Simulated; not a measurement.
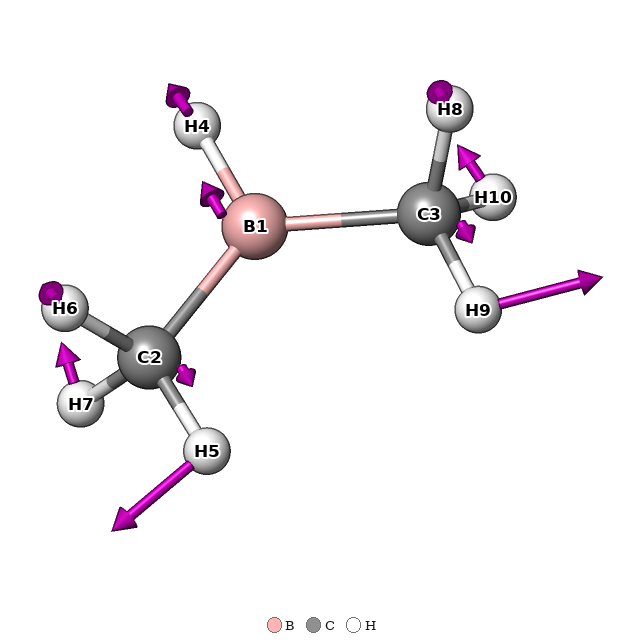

The arrows show one normal mode. Harmonic vibrations computed with RKS PBE0-D4/def2-TZVP at a stationary point of the same level. It is a saddle point of order 1.

At what wavenumber does it lie?

1069 cm⁻¹; it is mode 10 of 24 counted from the lowest.

Run time: a run of the PBE0-D4/def2-TZVP vibrational analysis behind this (10 atoms in its input) took 45 s (wall time) on 4 threads of Arm Neoverse V1. The host was shared, so the time is rough. The program was a development build.
